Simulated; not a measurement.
## Geometry relaxation, with input and output: HfO₂ (part 1 of 2)

System: HfO₂ (slab, 6 atoms in the cell).
Method: DFT PBE+D3(BJ), scalar-relativistic, plane waves, PAW, PAW set soft_1, no spin polarisation.

The input holds or restrains some coordinates. Forces given for the steps count only the free coordinates. Figures and captions count atoms from 1; the log counts them from 0 in places.

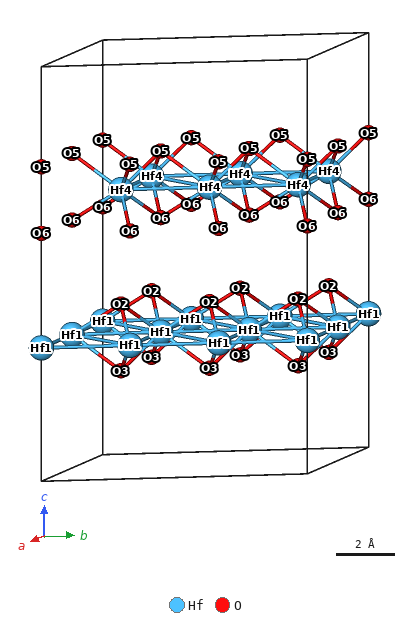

**Figure 1.** The input geometry (ball-and-stick view of the 2 × 3 repeat of the cell, with the vacuum cut short, seen slightly off an axis; atoms are numbered from 1 in the order of the input). An atom can appear more than once, as a periodic image.

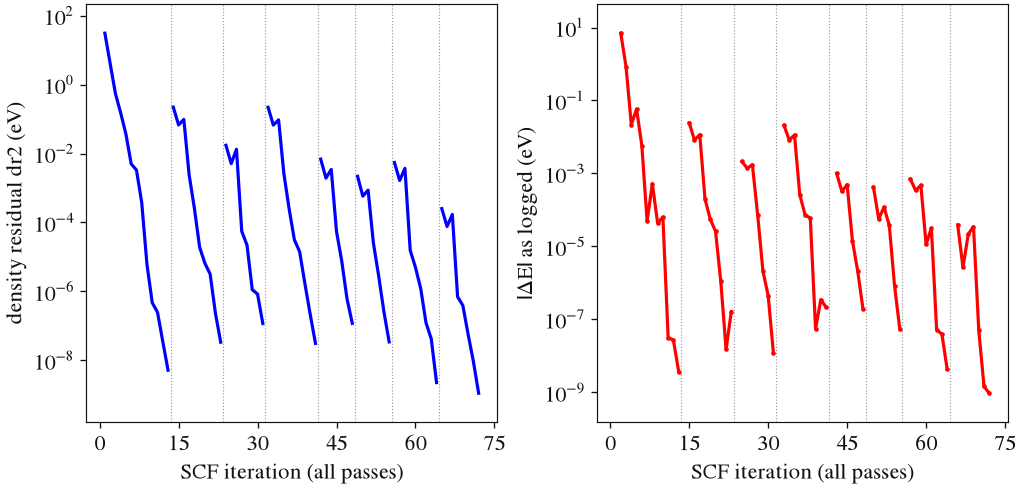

**Figure 2.** Convergence of the self-consistent field: density residual dr2 and size of the energy change against the SCF iteration. The dotted lines part the SCF passes of the relaxation: geometry steps, rejected trials and re-solves on a re-selected basis. The 8 passes take 7 to 13 iterations each, 72 in all.

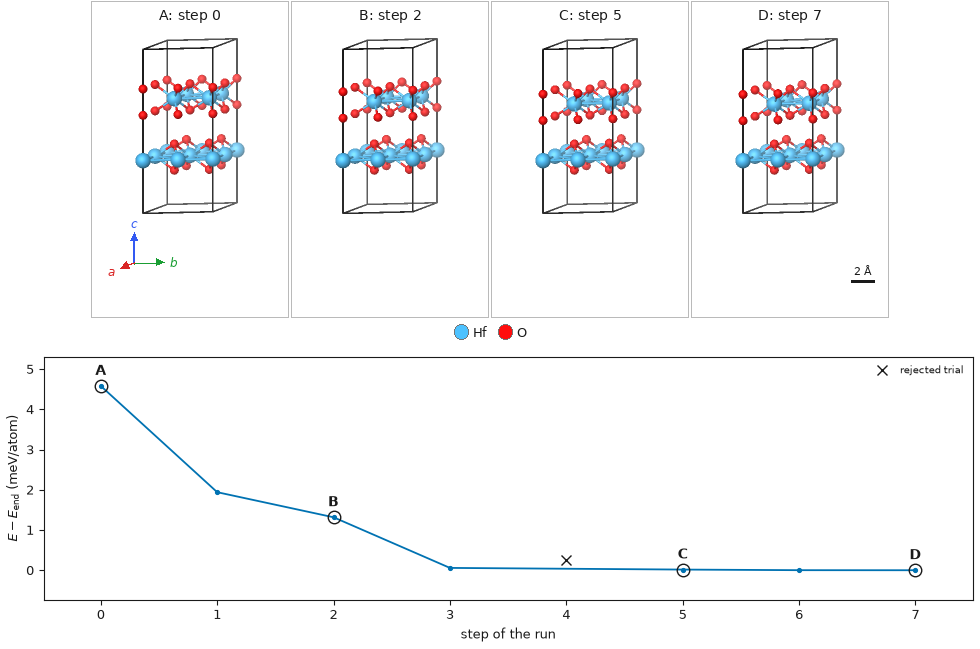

**Figure 3.** Frames of the restrained relaxation (ball-and-stick view of the 2 × 2 repeat of the cell, with the vacuum cut short, seen slightly off an axis) above the curves, on which the letters mark them (the first geometry is step 0 here and step 1 in the log).

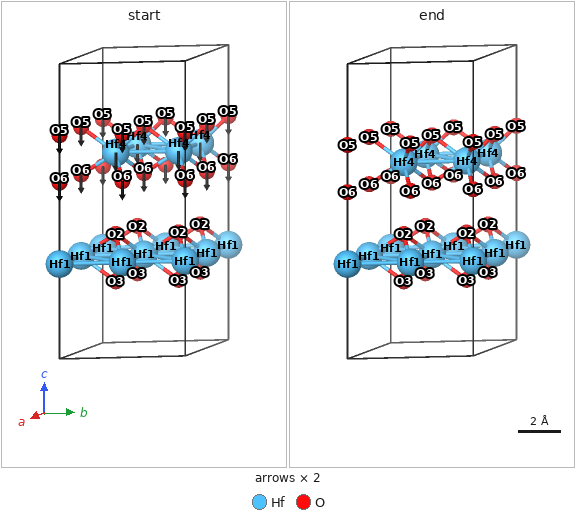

**Figure 4.** Before (left) and after (right) the restrained relaxation, at one scale (ball-and-stick view of the 2 × 2 repeat of the cell, with the vacuum cut short, seen slightly off an axis). The black arrows give the displacements, magnified 2 times. Over 7 geometry steps the energy falls by 4.6 meV per atom. Largest force component: 0.04 eV/Å at the start, 0.00075 eV/Å at the end. The line search rejected the trial step at point 4 (counted from 0) and went back. The largest moves, 0.48 Å, are those of Hf4 and O5. Largest moves by element: O 0.48 Å, Hf 0.48 Å. The lattice vectors keep their values. (Atoms are counted from 1 in the order of the input.)

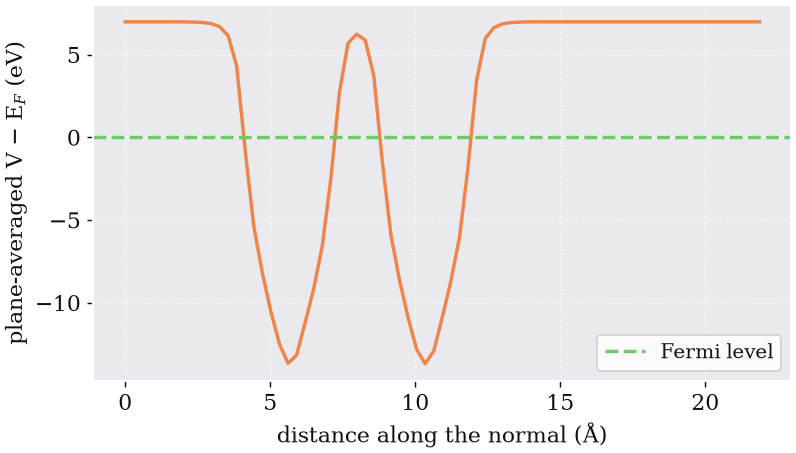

**Figure 5.** Plane average of the electrostatic potential energy of an electron across the cell, from the Fermi level. The vacuum level lies 6.99 eV above the Fermi level.

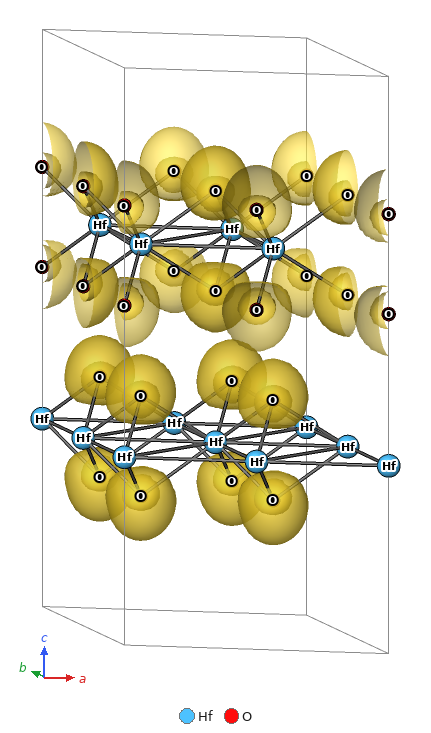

**Figure 6.** Isosurface of the electron localisation function at 0.75 (yellow), seen slightly off an axis. Core shells and regions of very low density are left out. Sticks mark near contacts. Values along the shortest contacts: Hf–O (2.14 Å): the ELF peaks at about 0.80 in the valence shell of O, 0.6 Å from its nucleus, and drops to about 0.20 between the two atoms. Hf–Hf (3.11 Å): the ELF is about 0.15 at the midpoint. The fields are those of the smooth PAW valence density.

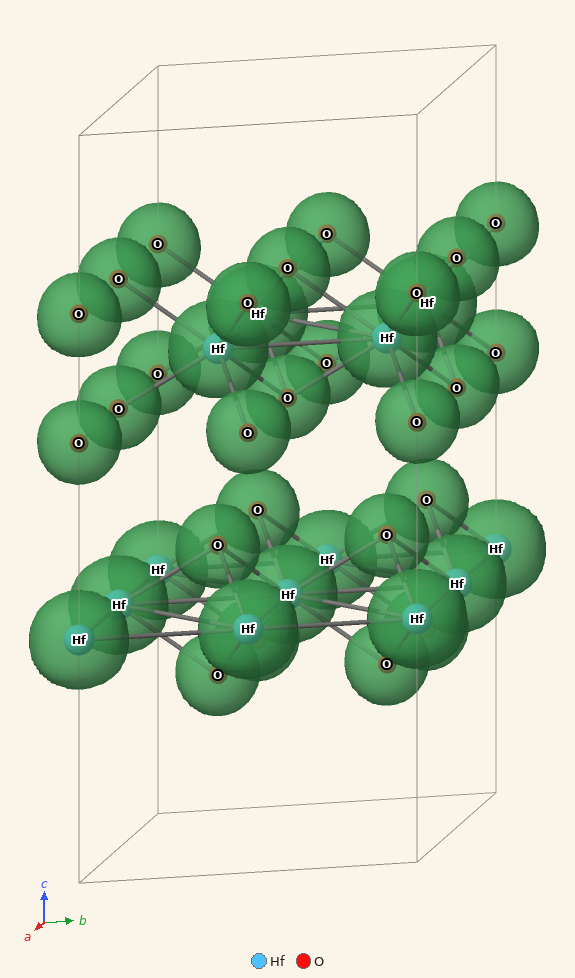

**Figure 7.** Isosurface of the valence pseudo-density at 1 e/Å³ (green), seen slightly off an axis. Sticks mark near contacts. At this value the density breaks into separate islands; it holds about 80 % of the electrons treated as valence (semicore included). It is pinched off along the Hf–O (2.14 Å) and Hf–Hf (3.11 Å) contacts. On the grid the lowest density along these lines, outside the cores, is 0.63 e/Å³ (Hf–O, 2.14 Å) and 0.2 e/Å³ (Hf–Hf, 3.11 Å).

The input and output of the run follow.

**Input**
```yaml
crystal:
  lattice:
    - [3.1091091925, 0.0, 0.0]
    - [-1.5545545962, 2.6925675438, 0.0]
    - [0.0, 0.0, 22.1636674688]
  atoms:
    - { symbol: Hf, position: [0.0, 0.0, 0.2556686279] }
    - { symbol: O, position: [0.3333333333, 0.6666666667, 0.3081681824] }
    - { symbol: O, position: [0.3333333333, 0.6666666667, 0.2030349899] }
    - { symbol: Hf, position: [1.3333333333, 1.6666666667, 0.4888254698] }
    - { symbol: O, position: [1.0, 1.0, 0.541459253] }
    - { symbol: O, position: [1.0, 1.0, 0.4363258427] }
basis:
  ecutwfc: 420
kpoints:
  mp_grid: { grid: [9, 9, 1] }
hamiltonian:
  xc: pbe
  pseudopotentials: { kind: paw, paw: { folder: soft_1 } }
  dispersion: d3bj
scf:
  occupations: { method: gaussian, width: 0.05 }
output:
  forces: true
  eigenvalues: true
  write_density: true
  write_potential: true
  elf: true
  volumetric_format: npy
relax:
  adjacent_minimum: "off"
  f_tol: 0.003
  max_steps: 20
  constraints: [{ site: 2 }, { sites: [0, 1, 3, 4, 5], fix: xy }]
efield:
  axis: 3
  dipole_correction: true
  ramp_width: 0.04
```

Launch command:
```bash
dft run input.yaml --threads 1 --pin off --max-ram 3072MiB --backend cpu --events-out ev --progress --plain --runs-dir out
```

**Log**
```
Engine: dft, aarch64-unknown-linux-gnu
Pseudopotentials: kind: paw
Pseudopotential: Hf, paw, valence charge 26, recommended cutoff 420 eV (normal), [file]
Pseudopotential: O, paw, valence charge 6, recommended cutoff 420 eV (normal), [file]
Functional definition: PBE
  parameter kappa = 0.804
  parameter beta = 0.06672455060314922
  exchange = pbe_x(kappa = kappa, mu = beta*pi^2/3)
  correlation = pbe_c(beta = beta)
Crystal: 6 atoms, lattice volume = 185.543 Å³
Basis set: ecut = 420 eV, 3615 PW (Γ), exchange–correlation on 48×48×300 points (8 copies of the dense FFT grid, shifted against one another)
Bands: 46, of which v1, the nominal top of the filled ones, is band 38 counted from 1 (37 counted from 0)
Symmetry: 6 space group operations
k-points: 12 of 81 (time reversal used)
Non-local potential: Hf, projectors of the file, l = 0: 3, l = 1: 2, l = 2: 2, l = 3: 3
Non-local potential: O, projectors of the file, l = 0: 2, l = 1: 2, l = 2: 1
PAW form: soft (Blöchl's): semilocal exchange-correlation on the pseudo side does not see the compensation charge
PAW one-centre angular grid: Hf, 590 points (default); XC on 64 Gauss nodes
PAW one-centre angular grid: O, 110 points (default); XC on 64 Gauss nodes
Initial density: superposition of atomic densities (neutral atoms: chi_scale 0, normalization atom)
Initial wavefunctions: pseudopotential atomic-orbital guess
Functional: x = pbe(κ = 0.804, μ = 0.2195149727645171), c = pbe(β = 0.06672455060314922)
SCF iter   1: F=—  HF=-33729.213708 eV  |F-HF|=—  |Δ(HF+E_count)|=         —  Δρ=1.21e-1  dr2=3.10e1  ethr=3.10e-3  p=-0.000 e·Å  D=-1.92e-8 V/Å  ΔV_dip=0.00 eV  dr2_dipole=1.52e-9  V_vac-E_F(+/−)=8.90/8.90 eV  ⟨swp⟩=5.6  Hψ=2098  notcnv=0  defer=2
efield: sawtooth ramp at fractional position 0.8522 (placed from the atoms, in the widest stretch of the axis that holds none; the zero of the levels goes with the place), width 0.0400; the density the first Hamiltonian is built on has a dipole p = -0.000 e·Å; the dipole correction subtracts the counter field D = -1.92e-8 V/Å, which shifts the + side's vacuum level by +0.00 eV against the − side's; the planar-averaged density in the ramp window peaks in size at 2.1e-6 e/Å³
preconditioner: auto → Resta (q_TF=auto, 2.351 Å⁻¹)  ε∞=2.7  [insulator: Δε(μ)=5.335 eV  Ē_g=17.745 eV  σ=0.050 eV  W_gap=1.00  n_scr=34 (ndim 8)  ℏωp=23.1 eV  f_vac=0.551  D(μ)=0.00/eV (n_scr^D=0)  ε∞_Penn≈2.7  vacuum switching on, ρ_ref=2.3e-2 e/Å³]
SCF iter   2: F=—  HF=-33722.215732 eV  |F-HF|=—  |Δ(HF+E_count)|=    7.00e0  Δρ=6.31e-2  dr2=4.13e0  ethr=3.10e-3  p=-0.000 e·Å  D=-3.19e-5 V/Å  ΔV_dip=0.00 eV  dr2_dipole=3.07e-9  V_vac-E_F(+/−)=7.56/7.56 eV  ⟨swp⟩=4.2  Hψ=1533  notcnv=0  defer=43
SCF iter   3: F=—  HF=-33721.371059 eV  |F-HF|=—  |Δ(HF+E_count)|=   8.45e-1  Δρ=1.96e-2  dr2=5.51e-1  ethr=3.10e-3  p=-0.000 e·Å  D=-3.57e-6 V/Å  ΔV_dip=0.00 eV  dr2_dipole=2.67e-10  V_vac-E_F(+/−)=7.56/7.56 eV  ⟨swp⟩=2.5  Hψ=1078  notcnv=0  defer=41
SCF iter   4: F=—  HF=-33721.349169 eV  |F-HF|=—  |Δ(HF+E_count)|=   2.19e-2  Δρ=8.32e-3  dr2=1.51e-1  ethr=7.25e-4  p=-0.000 e·Å  D=-1.13e-5 V/Å  ΔV_dip=0.00 eV  dr2_dipole=1.05e-8  V_vac-E_F(+/−)=7.33/7.33 eV  ⟨swp⟩=3.0  Hψ=1174  notcnv=0  defer=39
SCF iter   5: F=—  HF=-33721.291056 eV  |F-HF|=—  |Δ(HF+E_count)|=   5.81e-2  Δρ=3.56e-3  dr2=3.66e-2  ethr=1.98e-4  p=0.000 e·Å  D=1.24e-5 V/Å  ΔV_dip=-0.00 eV  dr2_dipole=9.45e-9  V_vac-E_F(+/−)=7.09/7.09 eV  ⟨swp⟩=3.7  Hψ=1291  notcnv=0  defer=39
SCF iter   6: F=—  HF=-33721.285248 eV  |F-HF|=—  |Δ(HF+E_count)|=   5.81e-3  Δρ=1.38e-3  dr2=5.00e-3  ethr=4.82e-5  p=-0.000 e·Å  D=-3.09e-6 V/Å  ΔV_dip=0.00 eV  dr2_dipole=1.14e-9  V_vac-E_F(+/−)=7.12/7.12 eV  ⟨swp⟩=2.2  Hψ=708  notcnv=0  defer=39
SCF iter   7: F=—  HF=-33721.285297 eV  |F-HF|=—  |Δ(HF+E_count)|=   4.93e-5  Δρ=1.11e-3  dr2=3.32e-3  ethr=6.58e-6  p=0.000 e·Å  D=6.06e-6 V/Å  ΔV_dip=-0.00 eV  dr2_dipole=2.86e-10  V_vac-E_F(+/−)=7.07/7.07 eV  ⟨swp⟩=2.2  Hψ=964  notcnv=0  defer=39
SCF iter   8: F=—  HF=-33721.284776 eV  |F-HF|=—  |Δ(HF+E_count)|=   5.21e-4  Δρ=3.83e-4  dr2=3.79e-4  ethr=4.37e-6  p=0.000 e·Å  D=4.09e-6 V/Å  ΔV_dip=-0.00 eV  dr2_dipole=1.19e-10  V_vac-E_F(+/−)=7.06/7.06 eV  ⟨swp⟩=2.0  Hψ=632  notcnv=0  defer=39
SCF iter   9: F=—  HF=-33721.284732 eV  |F-HF|=—  |Δ(HF+E_count)|=   4.37e-5  Δρ=5.13e-5  dr2=6.00e-6  ethr=4.99e-7  p=0.000 e·Å  D=1.84e-5 V/Å  ΔV_dip=-0.00 eV  dr2_dipole=9.01e-9  V_vac-E_F(+/−)=7.06/7.06 eV  ⟨swp⟩=2.0  Hψ=858  notcnv=0  defer=39
SCF iter  10: F=—  HF=-33721.284796 eV  |F-HF|=—  |Δ(HF+E_count)|=   6.39e-5  Δρ=1.45e-5  dr2=4.69e-7  ethr=7.89e-9  p=-0.000 e·Å  D=-2.87e-5 V/Å  ΔV_dip=0.00 eV  dr2_dipole=6.49e-8  V_vac-E_F(+/−)=7.06/7.06 eV  ⟨swp⟩=2.9  Hψ=1091  notcnv=0  defer=39
SCF iter  11: F=—  HF=-33721.284796 eV  |F-HF|=—  |Δ(HF+E_count)|=   3.18e-8  Δρ=1.05e-5  dr2=2.48e-7  ethr=2.96e-10  p=0.000 e·Å  D=2.85e-5 V/Å  ΔV_dip=-0.00 eV  dr2_dipole=4.16e-8  V_vac-E_F(+/−)=7.06/7.06 eV  ⟨swp⟩=20.7  Hψ=5983  notcnv=0
iter 12 did not close the SCF: its close was put off until two iterations running show no level that it waits for move by more than its bar (scf_convergence_deferred on its scf_iter line)
SCF iter  12: F=-33721.284796 eV  HF=-33721.284796 eV  |F-HF|=3.66e-8  |Δ(HF+E_count)|=   2.70e-8  Δρ=4.12e-6  dr2=3.51e-8  ethr=2.96e-10  p=0.000 e·Å  D=9.59e-6 V/Å  ΔV_dip=-0.00 eV  dr2_dipole=4.99e-9  V_vac-E_F(+/−)=7.06/7.06 eV  ⟨swp⟩=9.9  Hψ=4144  notcnv=0
SCF iter  13: F=-33721.284796 eV  HF=-33721.284796 eV  |F-HF|=5.68e-9  |Δ(HF+E_count)|=   3.70e-9  Δρ=1.60e-6  dr2=5.17e-9  ethr=4.62e-11  p=0.000 e·Å  D=3.04e-6 V/Å  ΔV_dip=-0.00 eV  dr2_dipole=6.49e-10  V_vac-E_F(+/−)=7.06/7.06 eV  ⟨swp⟩=7.7  Hψ=4140  notcnv=0
SCF 1 converged in 13 iterations: F = -33721.284796 eV  dr2 = 5.17e-9
  greatest PAW one-centre occupation: 0.999 electrons in one spin orbital (limit 2), on the Hf atom at site 3 (counted from 0), in its partial waves of l = 0
relax step   1: F+E_penalty+E_count = -33721.28479609 eV  Δ(F+E_penalty+E_count) = +0.000e0 eV  max|allowed force component| = 4.043e-2 eV/Å  Δτ_max = 0.0000 Å  (13 SCF iters, dr2 threshold 2.25e-7 eV, accepted)
Initial density: handed on by an earlier stage of this run
Initial wavefunctions: those handed on with the density
iter 1 solved again at ethr=2.90e-4 eV; its pass at ethr=3.10e-3 eV (dr2=2.20e-1 eV) is discarded
SCF iter   1: F=—  HF=-33721.328591 eV  |F-HF|=—  |Δ(HF+E_count)|=         —  Δρ=1.52e-2  dr2=2.22e-1  ethr=2.90e-4  p=0.000 e·Å  D=3.35e-6 V/Å  ΔV_dip=-0.00 eV  dr2_dipole=1.37e-3  V_vac-E_F(+/−)=7.06/7.06 eV  ⟨swp⟩=1.5  Hψ=2547  notcnv=0  defer=32
efield: sawtooth ramp at fractional position 0.8522 (handed on by an earlier solve), width 0.0400; the density the first Hamiltonian is built on has a dipole p = 0.000 e·Å; the dipole correction subtracts the counter field D = 3.35e-6 V/Å, which shifts the + side's vacuum level by -0.00 eV against the − side's; the planar-averaged density in the ramp window peaks in size at 4.1e-6 e/Å³
preconditioner: auto → Resta (q_TF=auto, 2.351 Å⁻¹)  ε∞=2.7  [insulator: Δε(μ)=1.958 eV  Ē_g=17.533 eV  σ=0.050 eV  W_gap=1.00  n_scr=34 (ndim 8)  ℏωp=23.1 eV  f_vac=0.582  D(μ)=0.00/eV (n_scr^D=0)  ε∞_Penn≈2.7  vacuum switching on, ρ_ref=2.2e-2 e/Å³]
SCF iter   2: F=—  HF=-33721.304172 eV  |F-HF|=—  |Δ(HF+E_count)|=   2.44e-2  Δρ=8.29e-3  dr2=6.74e-2  ethr=2.90e-4  p=0.010 e·Å  D=9.28e-3 V/Å  ΔV_dip=-0.21 eV  dr2_dipole=1.18e-3  V_vac-E_F(+/−)=6.91/7.12 eV  ⟨swp⟩=2.3  Hψ=707  notcnv=0  defer=32
SCF iter   3: F=—  HF=-33721.312384 eV  |F-HF|=—  |Δ(HF+E_count)|=   8.21e-3  Δρ=6.49e-3  dr2=9.77e-2  ethr=8.87e-5  p=-0.008 e·Å  D=-7.81e-3 V/Å  ΔV_dip=0.17 eV  dr2_dipole=6.35e-3  V_vac-E_F(+/−)=7.22/7.04 eV  ⟨swp⟩=2.8  Hψ=993  notcnv=0  defer=32
SCF iter   4: F=—  HF=-33721.300752 eV  |F-HF|=—  |Δ(HF+E_count)|=   1.16e-2  Δρ=1.24e-3  dr2=2.43e-3  ethr=8.87e-5  p=0.003 e·Å  D=2.83e-3 V/Å  ΔV_dip=-0.06 eV  dr2_dipole=1.16e-4  V_vac-E_F(+/−)=7.01/7.07 eV  ⟨swp⟩=2.2  Hψ=898  notcnv=0  defer=34
SCF iter   5: F=—  HF=-33721.300553 eV  |F-HF|=—  |Δ(HF+E_count)|=   1.99e-4  Δρ=5.57e-4  dr2=2.60e-4  ethr=3.19e-6  p=0.001 e·Å  D=1.04e-3 V/Å  ΔV_dip=-0.02 eV  dr2_dipole=1.25e-6  V_vac-E_F(+/−)=7.04/7.06 eV  ⟨swp⟩=2.3  Hψ=859  notcnv=0  defer=34
SCF iter   6: F=—  HF=-33721.300609 eV  |F-HF|=—  |Δ(HF+E_count)|=   5.58e-5  Δρ=1.26e-4  dr2=1.91e-5  ethr=3.42e-7  p=0.001 e·Å  D=1.17e-3 V/Å  ΔV_dip=-0.03 eV  dr2_dipole=9.66e-7  V_vac-E_F(+/−)=7.04/7.07 eV  ⟨swp⟩=2.2  Hψ=961  notcnv=0  defer=34
SCF iter   7: F=—  HF=-33721.300635 eV  |F-HF|=—  |Δ(HF+E_count)|=   2.61e-5  Δρ=6.07e-5  dr2=6.56e-6  ethr=2.52e-8  p=0.001 e·Å  D=8.78e-4 V/Å  ΔV_dip=-0.02 eV  dr2_dipole=2.99e-7  V_vac-E_F(+/−)=7.05/7.07 eV  ⟨swp⟩=2.7  Hψ=1053  notcnv=0  defer=37
SCF iter   8: F=—  HF=-33721.300636 eV  |F-HF|=—  |Δ(HF+E_count)|=   1.10e-6  Δρ=3.76e-5  dr2=3.17e-6  ethr=8.63e-9  p=0.001 e·Å  D=1.00e-3 V/Å  ΔV_dip=-0.02 eV  dr2_dipole=2.42e-7  V_vac-E_F(+/−)=7.05/7.07 eV  ⟨swp⟩=2.2  Hψ=836  notcnv=0  defer=37
SCF iter   9: F=—  HF=-33721.300636 eV  |F-HF|=—  |Δ(HF+E_count)|=   1.50e-8  Δρ=1.32e-5  dr2=2.33e-7  ethr=4.17e-9  p=0.001 e·Å  D=9.47e-4 V/Å  ΔV_dip=-0.02 eV  dr2_dipole=1.97e-9  V_vac-E_F(+/−)=7.05/7.07 eV  ⟨swp⟩=2.7  Hψ=897  notcnv=0  defer=37
SCF iter  10: F=-33721.300636 eV  HF=-33721.300636 eV  |F-HF|=1.88e-8  |Δ(HF+E_count)|=   1.64e-7  Δρ=4.55e-6  dr2=3.36e-8  ethr=1.34e-10  p=0.001 e·Å  D=9.59e-4 V/Å  ΔV_dip=-0.02 eV  dr2_dipole=1.71e-10  V_vac-E_F(+/−)=7.05/7.07 eV  ⟨swp⟩=18.2  Hψ=5176  notcnv=0
SCF 2 converged in 10 iterations: F = -33721.300636 eV  dr2 = 3.36e-8
[... from here on the iterations of each SCF are left out, up to the last one ...]
```

Timing: a run of the PBE+D3(BJ) relaxation behind this (6 atoms in its input) took 87 s of wall time on one thread of Intel Xeon Platinum 8259CL (Skylake/Cascade Lake), with a peak memory of 0.48 GiB. The host was shared, so the time is rough. The program was a development build.
